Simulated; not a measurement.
# Barriers and T(E) in Si/GaP/CoSi2

Aim: where the metal's Fermi level sits in the semiconductor's gap in Si/GaP/CoSi2, and what the stack passes. The semiconductor is Si diamond(111), undoped, with its far face capped by hydrogen, and the metal is CoSi2 fluorite(111), with GaP zinc blende(111) between them (whole bilayers). After relaxation the nearest pair at the metal is Si–Ga at 2.48 Å, along the normal. The common net has a side of 3.896 Å, which strains the semiconductor by +0.7 %, the layer between by +0.0 % and the metal by +2.8 %, against typed lattice constants near PBE's. The first steps treat the bulk crystals alone.

Method: PBE DFT, plane waves, PAW files, in the first sound run; inputs show where later runs differ.

**1. The structure**

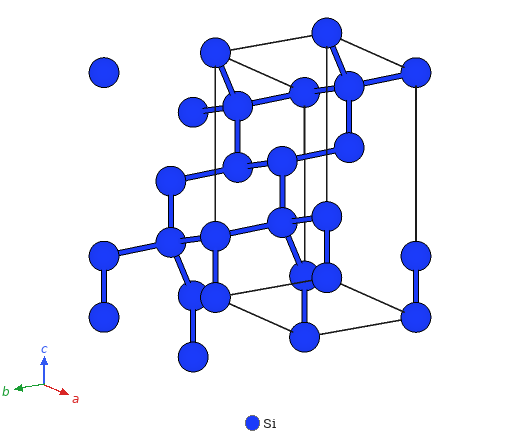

The cell as given, from a free direction (silicon blue). 1×2×1 cells are drawn. Bonds to atoms that aren't drawn are left out. Some periodic images of atoms are drawn too.

**2. The strained electrode, 6 atoms, electrode Si diamond(111)**

The electrode is held to the junction's net and relaxed along the normal; its spacing is used for the ideal lead layers.

The input, input.yaml:

```yaml
crystal:
  lattice:
    - [3.896, 0.0, 0.0]
    - [-1.948, 3.3740349731, 0.0]
    - [0.0, 0.0, 9.4260920331]
  atoms:
    - { symbol: Si, position: [0.0, 0.0, 0.0] }
    - { symbol: Si, position: [0.0, 0.0, 0.25] }
    - { symbol: Si, position: [0.3333333333, 0.6666666667, 0.3333333333] }
    - { symbol: Si, position: [0.3333333333, 0.6666666667, 0.5833333333] }
    - { symbol: Si, position: [0.6666666667, 0.3333333333, 0.6666666667] }
    - { symbol: Si, position: [0.6666666667, 0.3333333333, 0.9166666667] }
kpoints:
  mp_grid: { grid: [12, 12, 3] }
scf:
  occupations: { method: fermi_dirac, width: 0.1 }
  max_iter: 150
hamiltonian:
  xc: pbe
relax:
  f_tol: 0.01
  max_steps: 40
  cell: { fix: [a, b, angles] }
```

Launch:

```console
$ dft run input.yaml --threads 8 --pin off --max-ram 24576MiB --backend cpu --events-out ev --progress --plain --runs-dir out
```

Numbers of over 12 decimals in the logs are rounded to 6 here.

The log of the run:

```text
Engine: dft, aarch64-unknown-linux-gnu
Pseudopotentials: kind: paw
Pseudopotential: Si, paw, valence charge 4, recommended cutoff 420 eV (normal), Si.paw
Functional definition: PBE
  parameter kappa = 0.804
  parameter beta = 0.066725
  exchange = pbe_x(kappa = kappa, mu = beta*pi^2/3)
  correlation = pbe_c(beta = beta)
Crystal: 6 atoms, lattice volume = 123.908 Å³
Basis set: ecut = 420 eV, 2455 PW (Γ), exchange–correlation on 54×54×128 points (8 copies of the dense FFT grid, shifted against one another)
Bands: 18, of which v1, the nominal top of the filled ones, is band 12 counted from 1 (11 counted from 0)
Symmetry: 36 space group operations
Space group: R-3m (ITA 166), of the structure as read, at distance tolerance 5.0e-5 Å
k-points: 50 of 432
Non-local potential: Si, projectors of the file, l = 0: 2, l = 1: 2, l = 2: 2
PAW form: soft (Blöchl's): semilocal exchange-correlation on the pseudo side does not see the compensation charge
PAW one-centre angular grid: Si, 110 points (default); XC on 64 Gauss nodes
Initial density: superposition of atomic densities (neutral atoms: chi_scale 0, normalization atom), corrected by the library's trained network
Initial wavefunctions: pseudopotential atomic-orbital guess
Functional: x = pbe(κ = 0.804, μ = 0.219515), c = pbe(β = 0.066725)
SCF iter   1: F=—  HF=-3814.849656 eV  |F-HF|=—  |Δ(HF+E_count)|=         —  Δρ=1.36e-3  dr2=1.64e-3  ethr=1.77e-3  ⟨swp⟩=6.7  Hψ=5617  notcnv=0
preconditioner: auto → Resta (q_TF=auto, 2.075 Å⁻¹)  ε∞=5.4  [insulator: Δε(μ)=0.706 eV  Ē_g=7.796 eV  σ=0.100 eV  W_gap=0.94  n_scr=24 (ndim 8)  ℏωp=16.3 eV  f_vac=0.000  D(μ)=0.04/eV (n_scr^D=0)  ε∞_Penn≈5.4]
SCF iter   2: F=—  HF=-3814.850536 eV  |F-HF|=—  |Δ(HF+E_count)|=   8.81e-4  Δρ=7.35e-4  dr2=5.09e-4  ethr=6.84e-6  ⟨swp⟩=2.2  Hψ=1792  notcnv=0
SCF iter   3: F=—  HF=-3814.850681 eV  |F-HF|=—  |Δ(HF+E_count)|=   1.44e-4  Δρ=8.42e-5  dr2=1.30e-5  ethr=2.12e-6  ⟨swp⟩=2.0  Hψ=1499  notcnv=0
SCF iter   4: F=—  HF=-3814.850698 eV  |F-HF|=—  |Δ(HF+E_count)|=   1.67e-5  Δρ=2.31e-5  dr2=8.79e-7  ethr=5.42e-8  ⟨swp⟩=2.0  Hψ=1499  notcnv=0
iter 5 did not close the SCF: its close was put off for the readings that it lacked (scf_convergence_deferred on its scf_iter line)
SCF iter   5: F=-3814.850699 eV  HF=-3814.850699 eV  |F-HF|=2.89e-8  |Δ(HF+E_count)|=   1.22e-6  Δρ=5.58e-6  dr2=2.17e-8  ethr=3.66e-9  ⟨swp⟩=2.0  Hψ=1500  notcnv=0
SCF iter   6: F=-3814.850699 eV  HF=-3814.850699 eV  |F-HF|=1.13e-10  |Δ(HF+E_count)|=   3.43e-8  Δρ=1.73e-6  dr2=2.54e-9  ethr=9.04e-11  ⟨swp⟩=2.2  Hψ=3003  notcnv=0
SCF 1 converged in 6 iterations: F = -3814.850699 eV  dr2 = 2.54e-9
  greatest PAW one-centre occupation: 0.632 electrons in one spin orbital (limit 2), on the Si atom at site 5 (counted from 0), in its partial waves of l = 0
relax step   1: F+E_penalty+E_count = -3814.85069881 eV  Δ(F+E_penalty+E_count) = +0.000e0 eV  max|allowed force component| = 1.299e-1 eV/Å  Δτ_max = 0.0000 Å  P = -0.792 GPa  Ω = 123.908 Å³  fix = [a, b, alpha, beta, gamma]  reactions: a -1.592, b -1.592 GPa  (6 SCF iters, dr2 threshold 1.00e-7 eV, accepted)
Crystal: 6 atoms, lattice volume = 124.025 Å³
Basis set: ecut = 420 eV, 2467 PW (Γ), exchange–correlation on 54×54×128 points (8 copies of the dense FFT grid, shifted against one another)
Initial density: handed on by an earlier stage of this run
Initial wavefunctions: those handed on with the density
iter 1 solved again at ethr=2.38e-7 eV; its pass at ethr=3.10e-3 eV (dr2=5.71e-5 eV) is discarded
SCF iter   1: F=—  HF=-3814.852713 eV  |F-HF|=—  |Δ(HF+E_count)|=         —  Δρ=2.92e-4  dr2=8.27e-5  ethr=2.38e-7  ⟨swp⟩=2.8  Hψ=5853  notcnv=0
preconditioner: auto → Resta (q_TF=auto, 2.075 Å⁻¹)  ε∞=5.4  [insulator: Δε(μ)=0.665 eV  Ē_g=7.794 eV  σ=0.100 eV  W_gap=0.92  n_scr=24 (ndim 8)  ℏωp=16.3 eV  f_vac=0.000  D(μ)=0.04/eV (n_scr^D=0)  ε∞_Penn≈5.4]
SCF iter   2: F=—  HF=-3814.852709 eV  |F-HF|=—  |Δ(HF+E_count)|=   4.03e-6  Δρ=1.61e-4  dr2=2.43e-5  ethr=2.38e-7  ⟨swp⟩=1.2  Hψ=1006  notcnv=0
SCF iter   3: F=-3814.852706 eV  HF=-3814.852706 eV  |F-HF|=9.38e-8  |Δ(HF+E_count)|=   3.46e-6  Δρ=1.16e-5  dr2=1.95e-7  ethr=2.50e-9  ⟨swp⟩=3.1  Hψ=3762  notcnv=0
SCF 2 converged in 3 iterations: F = -3814.852706 eV  dr2 = 1.95e-7
relax step   2: F+E_penalty+E_count = -3814.85270589 eV  Δ(F+E_penalty+E_count) = -2.007e-3 eV  max|allowed force component| = 3.167e-2 eV/Å  Δτ_max = 0.0033 Å  P = -0.887 GPa  Ω = 124.025 Å³  energy of the carried Pulay correction = -1.540e-5 eV  fix = [a, b, alpha, beta, gamma]  reactions: a -1.484, b -1.484 GPa  (3 SCF iters, dr2 threshold 6.00e-7 eV, accepted)
Crystal: 6 atoms, lattice volume = 124.188 Å³
Basis set: ecut = 420 eV, 2491 PW (Γ), exchange–correlation on 54×54×128 points (8 copies of the dense FFT grid, shifted against one another)
iter 1 solved again at ethr=1.07e-7 eV; its pass at ethr=3.10e-3 eV (dr2=2.57e-5 eV) is discarded
SCF iter   1: F=—  HF=-3814.852888 eV  |F-HF|=—  |Δ(HF+E_count)|=         —  Δρ=1.58e-4  dr2=3.76e-5  ethr=1.07e-7  ⟨swp⟩=2.6  Hψ=5824  notcnv=0
preconditioner: auto → Resta (q_TF=auto, 2.074 Å⁻¹)  ε∞=5.4  [insulator: Δε(μ)=0.666 eV  Ē_g=7.789 eV  σ=0.100 eV  W_gap=0.92  n_scr=24 (ndim 8)  ℏωp=16.3 eV  f_vac=0.000  D(μ)=0.04/eV (n_scr^D=0)  ε∞_Penn≈5.4]
SCF iter   2: F=—  HF=-3814.852888 eV  |F-HF|=—  |Δ(HF+E_count)|=   1.72e-7  Δρ=8.48e-5  dr2=1.10e-5  ethr=1.07e-7  ⟨swp⟩=2.0  Hψ=1430  notcnv=0
SCF iter   3: F=-3814.852886 eV  HF=-3814.852886 eV  |F-HF|=1.02e-7  |Δ(HF+E_count)|=   2.80e-6  Δρ=8.10e-6  dr2=1.31e-7  ethr=9.79e-10  ⟨swp⟩=3.6  Hψ=3867  notcnv=0
SCF 3 converged in 3 iterations: F = -3814.852886 eV  dr2 = 1.31e-7
relax step   3: F+E_penalty+E_count = -3814.85288573 eV  Δ(F+E_penalty+E_count) = -1.798e-4 eV  max|allowed force component| = 2.127e-3 eV/Å  Δτ_max = 0.0006 Å  P = -1.002 GPa  Ω = 124.188 Å³  energy of the carried Pulay correction = -3.676e-5 eV  fix = [a, b, alpha, beta, gamma]  reactions: a -1.488, b -1.488 GPa  (3 SCF iters, dr2 threshold 2.35e-7 eV, accepted)
Initial wavefunctions: pseudopotential atomic-orbital guess (no wavefunctions were taken with the density)
iter 1 solved again at ethr=5.85e-8 eV; its pass at ethr=3.10e-3 eV (dr2=1.40e-5 eV) is discarded
SCF iter   1: F=—  HF=-3814.852913 eV  |F-HF|=—  |Δ(HF+E_count)|=         —  Δρ=8.67e-6  dr2=1.39e-7  ethr=5.85e-8  ⟨swp⟩=3.1  Hψ=8279  notcnv=0
preconditioner: auto → Resta (q_TF=auto, 2.074 Å⁻¹)  ε∞=5.4  [insulator: Δε(μ)=0.670 eV  Ē_g=7.789 eV  σ=0.100 eV  W_gap=0.92  n_scr=24 (ndim 8)  ℏωp=16.3 eV  f_vac=0.000  D(μ)=0.04/eV (n_scr^D=0)  ε∞_Penn≈5.4]
SCF iter   2: F=—  HF=-3814.852925 eV  |F-HF|=—  |Δ(HF+E_count)|=   1.21e-5  Δρ=5.60e-6  dr2=5.86e-8  ethr=5.79e-10  ⟨swp⟩=2.2  Hψ=1447  notcnv=0
SCF iter   3: F=—  HF=-3814.852925 eV  |F-HF|=—  |Δ(HF+E_count)|=   8.46e-8  Δρ=9.34e-7  dr2=1.30e-9  ethr=2.44e-10  ⟨swp⟩=2.0  Hψ=1471  notcnv=0
SCF iter   4: F=—  HF=-3814.852925 eV  |F-HF|=—  |Δ(HF+E_count)|=   2.30e-9  Δρ=2.79e-7  dr2=6.00e-11  ethr=5.41e-12  ⟨swp⟩=2.0  Hψ=1498  notcnv=0
SCF iter   5: F=-3814.852925 eV  HF=-3814.852925 eV  |F-HF|=4.09e-12  |Δ(HF+E_count)|=  1.77e-10  Δρ=2.16e-8  dr2=3.29e-13  ethr=1.00e-12  ⟨swp⟩=4.0  Hψ=2909  notcnv=0
SCF 4 converged in 5 iterations: F = -3814.852925 eV  dr2 = 3.29e-13
relax step   4: F+E_penalty+E_count = -3814.85292527 eV  Δ(F+E_penalty+E_count) = -3.954e-5 eV  max|allowed force component| = 2.138e-3 eV/Å  Δτ_max = 0.0000 Å  P = -1.001 GPa  Ω = 124.188 Å³  fix = [a, b, alpha, beta, gamma]  reactions: a -1.488, b -1.488 GPa  stress off target by 2.76e-2 GPa on what of the cell is left free  SCF on the basis re-selected at this cell (its energy is not comparable with the rows above)  (5 SCF iters)
basis re-selected at this cell: Δ(F+E_penalty+E_count) = -3.954e-5 eV, ΔP = +0.001 GPa vs the last step (what re-selecting the basis moved, of the pressure what is left beyond the Pulay correction that the steps carried, after the strain that the cell walked since its last selection, with what the two solves' SCF thresholds leave and, on support functions, any second-order correction that the steps lacked; it is no m [...]
SCF converged after 5 iterations
Free energy (F): -3814.852925 eV
Harris-Foulkes:  -3814.852925 eV  (|F-HF|=4.09e-12)
Internal energy: -3814.850726 eV  (E = F + TS)
E sigma→0 (E₀):  -3814.851826 eV
Entropy (-TS):   -0.002199 eV (-0.367 meV/atom)
Fermi energy:    6.214127 eV
--- Per-component energies (eV) ---
  E_band       = 21.983057
  E_kinetic    = 239.279664
  E_local      = -170.544318  (includes V_loc(G=0)·N_el)
  E_nonlocal   = 154.825812
  E_hartree    = 45.938701
  E_xc         = -329.864581
  E_vxc        = -278.799826  (∫ρ·V_xc dr)
  E_paw        = -3076.450627  (= ΣΔE_a)
  E_vpaw       = -14.655717  (= ΣTr[D̂ρ^β])
  E_aug_tail   = 0.000039  (compensation charges beyond the density's cutoff)
  E_ewald      = -678.035416
  E_smearing   = -0.002199  (= −TS)
  E_closure    = 0.000000  (closes the sum)
  Σ components = -3814.852925   (vs F -3814.852925, Δ=0.00e0)
--- Forces (eV/Å), atoms counted from 1 ---
  atom   1  Si    -0.00000000    -0.00000000    -0.00213842
  atom   2  Si     0.00000000     0.00000000     0.00213842
  atom   3  Si    -0.00000000    -0.00000000    -0.00213842
  atom   4  Si    -0.00000000     0.00000000     0.00213842
  atom   5  Si     0.00000000    -0.00000000    -0.00213842
  atom   6  Si     0.00000000     0.00000000     0.00213842
  max |Σ_I F_I| component: 1.23e-17 eV/Å
--- Stress (GPa, compression-positive) ---
       -1.487625       0.000000       0.000000
        0.000000      -1.487625      -0.000000
        0.000000      -0.000000      -0.027560
  P = ⅓ Tr σ = -1.0009 GPa (-10.009 kbar)
--- Relaxed structure (3 steps of the walk, 3 accepted, 1 SCFs on fresh bases) ---
  F+E_penalty+E_count = -3814.85292527 eV   max|allowed force component| = 2.138e-3 eV/Å   (the final SCF, on the basis selected at the relaxed cell)
  cell:  # Å, volume = 124.1877 Å³
    - [3.896000, 0, 0]
    - [-1.948000, 3.374035, 0]
    - [0, 0, 9.447353]
  atoms:
    - { symbol: Si, position: [0, 0, -0.000417664] }
    - { symbol: Si, position: [0, 0, 0.250418] }
    - { symbol: Si, position: [0.333333, 0.666667, 0.332916] }
    - { symbol: Si, position: [0.333333, 0.666667, 0.583751] }
    - { symbol: Si, position: [0.666667, 0.333333, 0.666249] }
    - { symbol: Si, position: [0.666667, 0.333333, 0.917084] }
```

Elapsed: 2.7 s, on 8 threads of Arm Neoverse V2, shared host; peak memory 0.52 GiB; 19 s of CPU time.

Relaxation path:

```csv
step,energy less that of the first step (eV),largest force component (eV/Å),pressure (GPa),volume (Å³)
1,0.0000,0.1299,-0.79,123.91
2,-0.0020,0.0317,-0.89,124.03
3,-0.0022,0.0021,-1.00,124.19
4*,-0.0022,0.0021,-1.00,124.19
```

Relaxation steps marked * repeat the geometry before them on a plane-wave basis chosen anew for their cell, so energy and pressure can jump there.

Forces are held to the 36 operations that the run works with; a distortion that breaks them can't arise in this run.

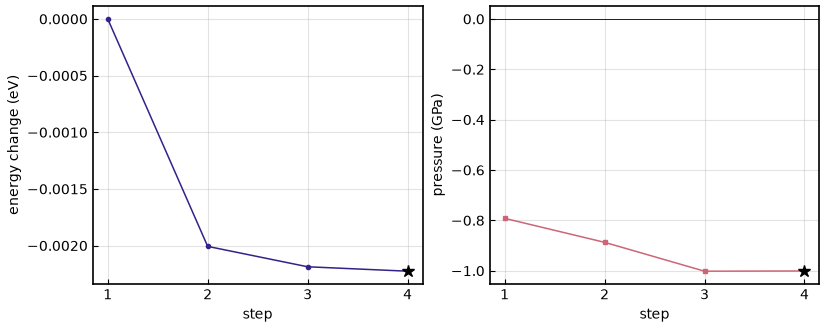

Energy and pressure along the relaxation. Stars mark steps on a basis chosen anew.

```csv
"conventional cell, symmetrised",before,after,change
a (Å),3.896,3.896,-0.0 %
b (Å),3.896,3.896,-0.0 %
c (Å),9.426,9.447,+0.2 %
volume (Å³/atom),20.65,20.70,+0.2 %
```

Numbers from this step:

* free energy: -3814.8529 eV
* Fermi energy: 6.214 eV
* pressure: -1.001 GPa

The relaxation ends with a largest force component of 0.0021 eV/Å.

[end of part 1 of 6]

[Logs are printed without paths, hosts, clocks, repeated set-up lines and the standing remarks that a program may print on its own settings, such as how far it seeks lower states.]

[Hosts, paths, dates, database ids (printed as entryN), source tags and the programs' standing remarks are cut or masked in the printed files.]
